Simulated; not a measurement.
System: C2F2N2O2Ti (SMILES O=C=[N][Ti]([F])([F])[N]=C=O).

Input

```
crystal:
  periodic: [false, false, false]
  atoms:
    - {symbol: O, position_ang: [3.652345, -0.861913, -0.298401]}
    - {symbol: C, position_ang: [2.581759, -0.420900, -0.361717]}
    - {symbol: N, position_ang: [1.469323, 0.036530, -0.426770]}
    - {symbol: Ti, position_ang: [-0.249772, 0.748906, -0.534467]}
    - {symbol: F, position_ang: [-0.814656, 0.669801, -2.180517]}
    - {symbol: F, position_ang: [-0.230102, 2.409328, -0.007707]}
    - {symbol: N, position_ang: [-1.380895, -0.244290, 0.564848]}
    - {symbol: C, position_ang: [-2.116177, -0.883826, 1.272903]}
    - {symbol: O, position_ang: [-2.823227, -1.500037, 1.954826]}
basis:
  gaussian: {orbitals: def2-TZVPP}
hamiltonian: {xc: pbe0, dispersion: d4}
output: {orbitals: {seedname: orbitals}}
```

Command:

```sh
dft run in.yaml --threads 2 --pin off --events-out ev --progress --plain --max-ram 32768MiB --backend cuda --devices 0, --max-vram 18GiB
```

Geometry: PBE0-D4/def2-TZVP.

These are results of RKS PBE0-D4/def2-TZVPP, not measurements.

What will maps of the electron density and electron localisation function show?

C–O (1.16 Å): ρ at the midpoint is about 3.7 e/Å³; the ELF peaks at about 0.85 between the atoms: a short, multiple covalent bond.
C–N (1.20 Å): ρ at the midpoint is about 3.2 e/Å³; the ELF peaks at about 0.85 between the atoms (a short, multiple covalent bond).
Ti–N (1.86 Å): the density is about 0.91 e/Å³ at the midpoint; the ELF peaks at about 0.85 in the valence shell of N, 0.6 Å from its nucleus, and is about 0.25 at the midpoint.

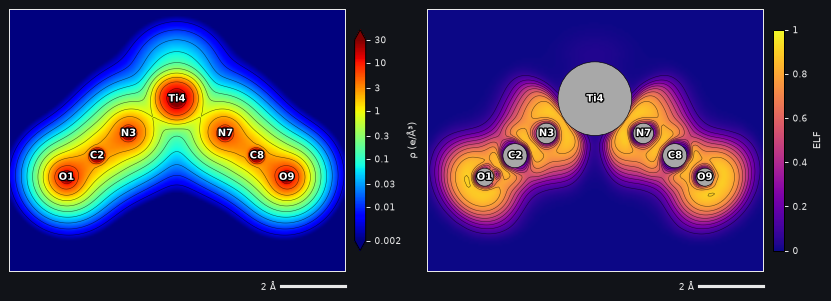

Computed electron density and electron localisation function on the plane of atoms N3, Ti4 and N7, in this order. Grey discs cover the atomic cores in the ELF map. 

Time and hardware: the PBE0-D4/def2-TZVPP single point behind this (9 atoms in its input) took 9.5 s of wall time on one NVIDIA H100 GPU, with 2 threads of AMD EPYC 7R13. The host and GPU were shared, so the time is rough. The program was a development build.
